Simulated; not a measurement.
**BP: properties of a relaxed candidate**

The task, for BP: repeat the electronic structure at other levels of theory.

Method: DFT PBE, scalar-relativistic, plane waves, PAW, unless a step names another level.

1 further run of the same task is left out (set aside as unsound or not needed).

**1. The starting structure**

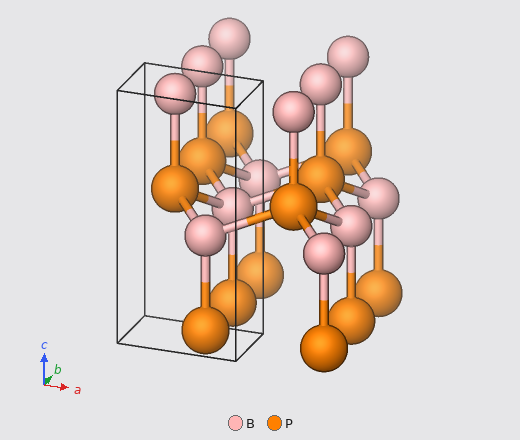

Start, viewed slightly off an axis; boron pink, phosphorus orange. 2×3×1 cells are drawn.

Structure file:

```
CELL_PARAMETERS angstrom
3.19936 0.00000 0.00000
-1.59968 2.77073 0.00000
0.00000 0.00000 5.30557
ATOMIC_POSITIONS crystal
B 0.33333 0.66667 0.93710
B 0.66667 0.33333 0.43710
P 0.33333 0.66667 0.56291
P 0.66667 0.33333 0.06291
```

It is the end of an earlier relaxation with the same method, from a generated guess; it needn't be the stable form of this composition. At a tolerance of 0.02 Å it has space group P6_3mc (No. 186); it has 11.76 Å³/atom, an uncorrected energy of -0.42 eV/atom over the elements and, on its mesh, gap 1.07 eV.

**2. Level of theory: r2SCAN**

The input, input.yaml:

```yaml
crystal:
  lattice:
    - [3.199360737, 0.0, 0.0]
    - [-1.5996803685, 2.7707276741, 0.0]
    - [0.0, 0.0, 5.3055685878]
  atoms:
    - { symbol: B, position: [0.3333333333, 0.6666666667, 0.937096422] }
    - { symbol: B, position: [0.6666666667, 0.3333333333, 0.437096422] }
    - { symbol: P, position: [0.3333333333, 0.6666666667, 0.5629086908] }
    - { symbol: P, position: [0.6666666667, 0.3333333333, 0.0629086908] }
basis:
  ecutwfc: 500
kpoints:
  mp_grid: { grid: [12, 12, 6] }
  band_path:
    path:
      - [[0.0, 0.0, 0.0], [0.5, 0.0, 0.0], [0.33333333, 0.33333333, 0.0], [0.0, 0.0, 0.0], [0.0, 0.0, 0.5], [0.5, 0.0, 0.5], [0.33333333, 0.33333333, 0.5], [0.0, 0.0, 0.5]]
      - [[0.5, 0.0, 0.5], [0.5, 0.0, 0.0]]
      - [[0.33333333, 0.33333333, 0.5], [0.33333333, 0.33333333, 0.0]]
    npoints: 14
hamiltonian:
  xc: r2scan
scf:
  occupations: { method: gaussian, width: 0.02 }
  n_extra_bands: 10
output:
  forces: true
  stress: true
  eigenvalues: true
  populations: true
  dos: { projected: true, de: 0.02, nscf_kmesh: { grid: [18, 18, 9] } }
  bader: true
  write_density: true
  write_potential: true
  elf: true
  volumetric_format: npy
```

On the command line:

```bash
$ dft run input.yaml --threads 1 --pin off --max-ram 2560MiB --backend cpu --events-out ev --progress --plain --runs-dir out
```

Output:

```text
Warning: RAYON_NUM_THREADS=1 ignored (pool sized by the plan → 1); use --threads N
scf.n_extra_bands = 10 over 8 filled bands (N_el = 16.0): the run solves 18 bands
Engine: dft, x86_64-unknown-linux-gnu
Pseudopotentials: kind: paw
Pseudopotential: B, paw, valence charge 3, recommended cutoff 500 eV (meta_gga), B.paw
Pseudopotential: P, paw, valence charge 5, recommended cutoff 500 eV (meta_gga), P.paw
Functional definition: r2SCAN
  parameter k0 = 0.174
  parameter k1 = 0.065
  parameter a1 = 4.9479
  exchange = r2scan_x(k0 = k0, k1 = k1, a1 = a1)
  correlation = r2scan_c
Crystal: 4 atoms, lattice volume = 47.032 Å³
Basis set: ecut = 500 eV, 1189 PW (Γ), exchange–correlation on 96×96×160 points (64 copies of the dense FFT grid, shifted against one another)
Bands: 18, of which v1, the nominal top of the filled ones, is band 8 counted from 1 (7 counted from 0)
Symmetry: 12 space group operations
Space group: P63mc (ITA 186), of the structure as read, at distance tolerance 3.6e-5 Å
k-points: 76 of 864 (time reversal used)
Non-local potential: B, projectors of the file, l = 0: 2, l = 1: 2, l = 2: 1
Non-local potential: P, projectors of the file, l = 0: 2, l = 1: 2, l = 2: 2
PAW form: soft (Blöchl's): semilocal exchange-correlation on the pseudo side does not see the compensation charge
PAW frozen core: B, regenerated for the run's functional (the file was generated under x = pbe(κ = 0.804, μ = 0.2195149727645171), c = pbe(β = 0.06672455060314922))
PAW frozen core: P, regenerated for the run's functional (the file was generated under x = pbe(κ = 0.804, μ = 0.2195149727645171), c = pbe(β = 0.06672455060314922))
PAW one-centre angular grid: B, 302 points (default); XC on 160 Gauss nodes
PAW one-centre angular grid: P, 302 points (default); XC on 160 Gauss nodes
Initial density: superposition of atomic densities (neutral atoms: chi_scale 0, normalization atom), corrected by the library's trained network
Initial wavefunctions: pseudopotential atomic-orbital guess
Functional: x = r2scan, c = r2scan; τ floored in thin density (d = 2e-4 eV/Å³)
SCF iter   1: F=—  HF=-1833.246976 eV  |F-HF|=—  |Δ(HF+E_count)|=         —  Δρ=4.57e-3  dr2=4.94e-3  dr2_τ=2.57e-1  ethr=1.77e-3  ⟨swp⟩=6.5  Hψ=9309  notcnv=0  defer=14
preconditioner: auto → none  [insulator: Δε(μ)=1.193 eV  Ē_g=14.710 eV  σ=0.020 eV  W_gap=1.00  n_scr=8 (ndim 8)  ℏωp=21.7 eV  f_vac=0.000  D(μ)=0.00/eV (n_scr^D=0)  ε∞_Penn≈3.2]
SCF iter   2: F=—  HF=-1833.318276 eV  |F-HF|=—  |Δ(HF+E_count)|=   7.13e-2  Δρ=3.00e-3  dr2=1.99e-3  dr2_τ=6.58e-5  ethr=3.09e-5  ⟨swp⟩=3.0  Hψ=3488  notcnv=0  defer=292
SCF iter   3: F=—  HF=-1833.318508 eV  |F-HF|=—  |Δ(HF+E_count)|=   2.31e-4  Δρ=9.57e-4  dr2=3.77e-4  dr2_τ=2.63e-5  ethr=1.25e-5  ⟨swp⟩=2.9  Hψ=2136  notcnv=0  defer=292
SCF iter   4: F=—  HF=-1833.318457 eV  |F-HF|=—  |Δ(HF+E_count)|=   5.11e-5  Δρ=2.54e-4  dr2=1.58e-5  dr2_τ=9.54e-7  ethr=2.36e-6  ⟨swp⟩=2.6  Hψ=1693  notcnv=0  defer=292
SCF iter   5: F=—  HF=-1833.318459 eV  |F-HF|=—  |Δ(HF+E_count)|=   2.73e-6  Δρ=3.08e-5  dr2=1.45e-7  dr2_τ=2.44e-8  ethr=9.88e-8  ⟨swp⟩=2.2  Hψ=1677  notcnv=0  defer=292
SCF iter   6: F=-1833.318460 eV  HF=-1833.318459 eV  |F-HF|=1.42e-8  |Δ(HF+E_count)|=   2.08e-7  Δρ=1.07e-5  dr2=2.56e-8  dr2_τ=1.17e-9  ethr=6.25e-10  ⟨swp⟩=13.9  Hψ=9946  notcnv=0
SCF 1 converged in 6 iterations: F = -1833.318460 eV  dr2 = 2.56e-8
NSCF: frozen V_eff on 129 k-points
NSCF: frozen V_eff on 185 k-points
SCF converged after 6 iterations
Free energy (F): -1833.318460 eV
Harris-Foulkes:  -1833.318459 eV  (|F-HF|=1.42e-8)
Internal energy: -1833.318460 eV  (E = F + TS)
E sigma→0 (E₀):  -1833.318460 eV
Fermi energy:    10.079441 eV
--- Per-component energies (eV) ---
  E_band       = 37.189795
  E_kinetic    = 242.247212
  E_local      = -135.851273  (includes V_loc(G=0)·N_el)
  E_nonlocal   = 88.205809
  E_hartree    = 34.925087
  E_xc         = -181.944143
  E_vxc        = -215.909658  (∫ρ·V_xc dr)
  E_paw        = -1311.621058  (= ΣΔE_a)
  E_vpaw       = -21.208237  (= ΣTr[D̂ρ^β])
  E_aug_tail   = -0.000002  (compensation charges beyond the density's cutoff)
  E_vtau       = 9.855966  (kinetic-family band-sum trace: ∫τ·v_τ [+ j·A + Jᵃ·Aᵃ] dr)
  E_ewald      = -569.061523
  E_core_change = -0.218568  (= ΣΔE_core)
  E_smearing   = -0.000000  (= −TS)
  E_closure    = -0.000000  (closes the sum)
  Σ components = -1833.318460   (vs F -1833.318460, Δ=0.00e0)
--- Forces (eV/Å), atoms counted from 1 ---
  atom   1  B      0.00000000    -0.00000000     0.00544189
  atom   2  B     -0.00000000     0.00000000     0.00544189
  atom   3  P      0.00000000    -0.00000000    -0.00545673
  atom   4  P      0.00000000     0.00000000    -0.00545673
  max |Σ_I F_I| component: 2.97e-5 eV/Å
--- Stress (GPa, compression-positive) ---
       -1.324940       0.000000      -0.000000
       -0.000000      -1.324940       0.000000
       -0.000000       0.000000      -0.979754
  P = ⅓ Tr σ = -1.2099 GPa (-12.099 kbar)
--- Band table (eV; the first three rows and the last of 76) ---
  k-point 0: bands = ["-7.0857", "-3.7160", "-0.3327", "7.2224", "7.2224", "9.0077", "9.4663", "9.4663", "12.3616", "12.3616", "12.8536", "12.9325", "15.5303", "15.5303", "17.7080", "19.1054", "19.1054", "20.4942"]
  k-point 1: bands = ["-6.9573", "-4.2227", "0.4099", "7.3257", "7.3257", "8.0069", "9.2187", "9.2187", "12.5956", "12.5956", "13.0018", "13.2791", "15.2525", "15.2525", "17.9955", "19.4900", "19.4900", "20.6284"]
  k-point 2: bands = ["-6.5757", "-5.1284", "2.0137", "6.0523", "7.6271", "7.6271", "8.6745", "8.6745", "13.1475", "13.1475", "13.1931", "13.5742", "14.6003", "14.6003", "18.9368", "20.5722", "20.5722", "21.0392"]
  k-point 75: bands = ["-2.2174", "-2.2174", "0.2421", "0.2421", "2.7416", "2.7416", "6.4504", "6.4504", "12.8619", "12.8619", "14.6926", "14.6926", "18.1372", "18.1372", "19.4777", "19.4777", "20.0326", "20.0326"]
--- Löwdin populations: 4 sites ---
  site symbol       q [e]
     0      B      3.6871
     1      B      3.6871
     2      P      4.2464
     3      P      4.2464
  spilling = 0.008307 (of n_electrons = 16.000000)
--- Bader charges: 4 sites ---
  site symbol  charge [e]  shift [e]
     0      B      0.6152     0.0033
     1      B      0.6153     0.0033
     2      P     -0.6152     0.0033
     3      P     -0.6152     0.0033
  estimated error of the sums over rays = 3.5e-4 e
```

Run time: 55 s. Hardware: 1 thread of Intel Xeon 6975P-C (Granite Rapids), shared host; peak memory 0.51 GiB.

By site:

| atom | Löwdin electrons | Bader charge (e) | Bader volume (Å³) |
| --- | --- | --- | --- |
| B1 | 3.69 | +0.62 | 6.6 |
| B2 | 3.69 | +0.62 | 6.6 |
| P3 | 4.25 | -0.62 | 16.9 |
| P4 | 4.25 | -0.62 | 16.9 |

bands.tsv at the labelled points (eV, zero at the valence-band top; the bands nearest the gap):

```tsv
point	band 5	band 6	band 7	band 8	band 9	band 10	band 11	band 12
Γ	-2.24	-0.46	0.00	0.00	2.90	2.90	3.39	3.47
M	-6.71	-4.58	-4.38	-2.19	1.37	4.03	4.72	5.03
K	-7.78	-5.24	-5.24	-5.01	1.23	7.81	7.81	8.18
Γ	-2.24	-0.46	0.00	0.00	2.90	2.90	3.39	3.47
A	-1.37	-1.37	-1.37	-1.37	3.98	3.98	4.38	4.38
L	-3.63	-3.63	-3.52	-3.52	2.39	2.39	2.95	2.95
H	-6.72	-6.72	-3.02	-3.02	3.40	3.40	5.23	5.23
A	-1.37	-1.37	-1.37	-1.37	3.98	3.98	4.38	4.38
L	-3.63	-3.63	-3.52	-3.52	2.39	2.39	2.95	2.95
M	-6.71	-4.58	-4.38	-2.19	1.37	4.03	4.72	5.03
H	-6.72	-6.72	-3.02	-3.02	3.40	3.40	5.23	5.23
K	-7.78	-5.24	-5.24	-5.01	1.23	7.81	7.81	8.18
```

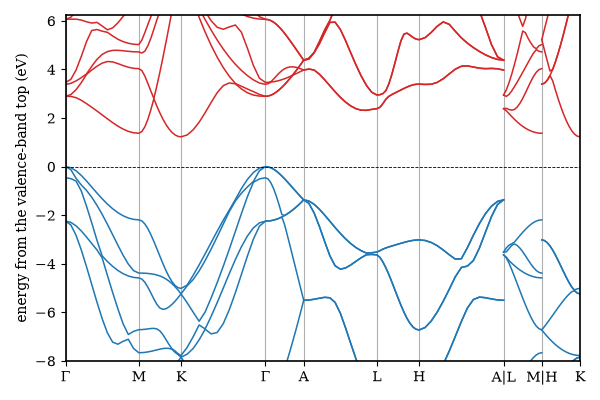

Bands along the path; filled bands blue, empty bands red. Deeper bands lie below the window drawn.

Counts of states by energy window (eV from the valence-band top), total and by projection:

| from | to | total | B 2s | B 2p | P 3s | P 3p |
| --- | --- | --- | --- | --- | --- | --- |
| -8 | -7 | 0.94 | 0.15 | 0.26 | 0.09 | 0.43 |
| -7 | -6 | 1.24 | 0.11 | 0.44 | 0.07 | 0.60 |
| -6 | -5 | 1.38 | 0.09 | 0.54 | 0.06 | 0.68 |
| -5 | -4 | 1.81 | 0.08 | 0.76 | 0.05 | 0.90 |
| -4 | -3 | 2.23 | 0.06 | 1.00 | 0.04 | 1.11 |
| -3 | -2 | 1.64 | 0.03 | 0.77 | 0.02 | 0.81 |
| -2 | -1 | 0.63 | 0.01 | 0.31 | 0.00 | 0.30 |
| -1 | 0 | 0.17 | 0.00 | 0.09 | 0.00 | 0.08 |
| 0 | 1 | 0.00 | 0.00 | 0.00 | 0.00 | 0.00 |
| 1 | 2 | 0.23 | 0.04 | 0.06 | 0.03 | 0.05 |
| 2 | 3 | 1.30 | 0.20 | 0.38 | 0.16 | 0.33 |
| 3 | 4 | 2.06 | 0.25 | 0.64 | 0.20 | 0.57 |
| 4 | 5 | 2.08 | 0.17 | 0.67 | 0.17 | 0.62 |
| 5 | 6 | 2.05 | 0.18 | 0.60 | 0.15 | 0.64 |
| 6 | 7 | 1.75 | 0.16 | 0.51 | 0.13 | 0.52 |

Below -8 eV lie 6 or so more states.

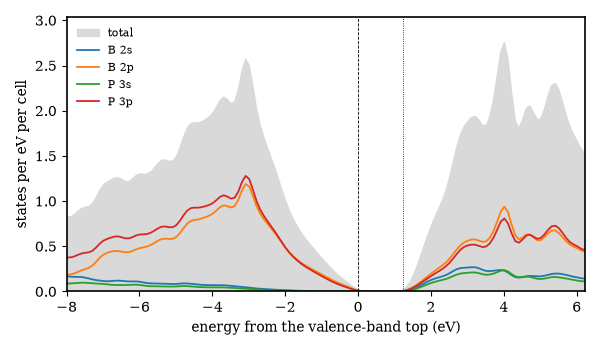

Total and projected density of states, smoothed over about 0.40 eV. The dotted line marks the lowest empty level found on the path.

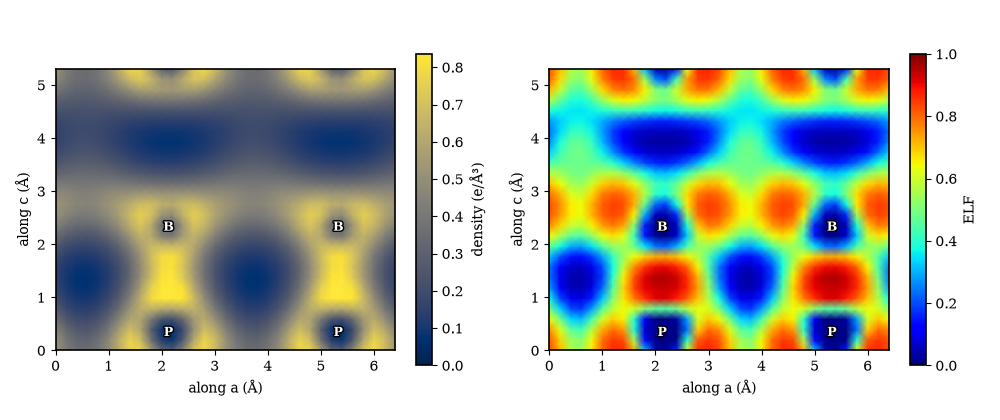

Density (left) and ELF (right) in a lattice plane of the grid's cell (edges 3.20 and 5.31 Å, at 0.333 of the third edge), which holds B and P. Only atoms in the plane are labelled; the density scale stops at 0.84 e/Å³. Both are smooth fields of the valence electrons: close to the nuclei they are not physical.

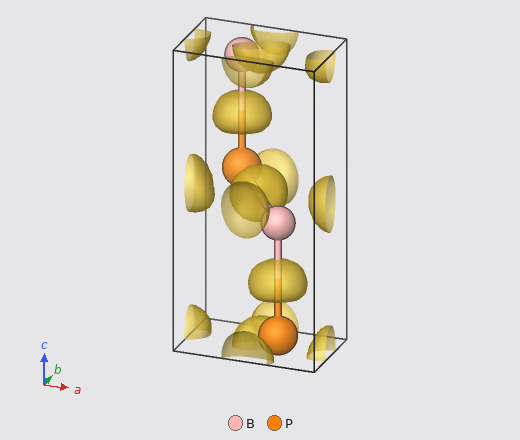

Surface of ELF = 0.85, drawn in one cell.

Maxima of ELF outside the ion cores: 0.96 on the B–P line, 1.0 Å from B.

**3. A run with other settings**

The input, input.yaml:

```yaml
crystal:
  lattice:
    - [3.199360737, 0.0, 0.0]
    - [-1.5996803685, 2.7707276741, 0.0]
    - [0.0, 0.0, 5.3055685878]
  atoms:
    - { symbol: B, position: [0.3333333333, 0.6666666667, 0.937096422] }
    - { symbol: B, position: [0.6666666667, 0.3333333333, 0.437096422] }
    - { symbol: P, position: [0.3333333333, 0.6666666667, 0.5629086908] }
    - { symbol: P, position: [0.6666666667, 0.3333333333, 0.0629086908] }
basis:
  ecutwfc: 500
kpoints:
  mp_grid: { grid: [12, 12, 6] }
hamiltonian:
  xc: r2scan
scf:
  max_iter: 80
output:
  forces: true
  eigenvalues: true
  stress: true
```

On the command line:

```bash
$ dft run input.yaml --threads 1 --pin off --max-ram 2560MiB --backend cpu --events-out ev --progress --plain --runs-dir out
```

Output:

```text
Error: YAML parse error: `scf.occupations.method` is required: fixed only where the cell keeps a band gap throughout the run, explicit beside scf.occupations.values (under evaluate: without them), else a smearing such as fermi_dirac (scf.occupations.width is optional; its entry in the input reference gives the default)
```

It took 0.02 s on 1 thread of Intel Xeon 6975P-C (Granite Rapids), shared host; peak memory 0.03 GiB.

**4. Why it ended so**

The program refused the input before any cycle. It says: «`scf.occupations.method` is required: fixed only where the cell keeps a band gap throughout the run, explicit beside scf.occupations.values (under evaluate: without them) ...»

Look at the input: scf.occupations.method is missing; scf.occupations.width is missing. The input leaves out something that has no default.

Fix: set scf.occupations.method to gaussian and scf.occupations.width to 0.02.

**5. Seeking the band edges over the whole zone (r2SCAN)**

The input, input.yaml:

```yaml
crystal:
  lattice:
    - [3.199360737, 0.0, 0.0]
    - [-1.5996803685, 2.7707276741, 0.0]
    - [0.0, 0.0, 5.3055685878]
  atoms:
    - { symbol: B, position: [0.3333333333, 0.6666666667, 0.937096422] }
    - { symbol: B, position: [0.6666666667, 0.3333333333, 0.437096422] }
    - { symbol: P, position: [0.3333333333, 0.6666666667, 0.5629086908] }
    - { symbol: P, position: [0.6666666667, 0.3333333333, 0.0629086908] }
basis:
  ecutwfc: 500
kpoints:
  mp_grid: { grid: [12, 12, 6] }
  band_path: { path: [VBM, CBM], npoints: 2 }
hamiltonian:
  xc: r2scan
scf:
  occupations: { method: gaussian, width: 0.02 }
output:
  forces: false
  stress: false
  eigenvalues: true
checkpoint:
  read: start.run
  write: ck
  compress: false
  write_wavefunctions: false
  write_every: 100000
```

On the command line:

```bash
$ dft run input.yaml --threads 1 --pin off --max-ram 2560MiB --backend cpu --events-out ev --progress --plain --runs-dir out
```

Output, cut to the lines that bear on the results:

```text
[...]
SCF converged after 2 iterations
Free energy (F): -1833.318460 eV
[...]
E sigma→0 (E₀):  -1833.318460 eV
Fermi energy:    10.079450 eV
[...]
--- Band table (eV; the first three rows and the last of 76) ---
  k-point 0: bands = ["-7.0857", "-3.7160", "-0.3327", "7.2224", "7.2224", "9.0077", "9.4664", "9.4664", "12.3616", "12.3616", "12.8537", "12.9326"]
[...]
```

Wall time 6.7 s (1 thread of Intel Xeon 6975P-C (Granite Rapids), shared host); peak memory 0.47 GiB.

start.run is the saved state of the run that this one goes on from.

[end of part 1 of 4]
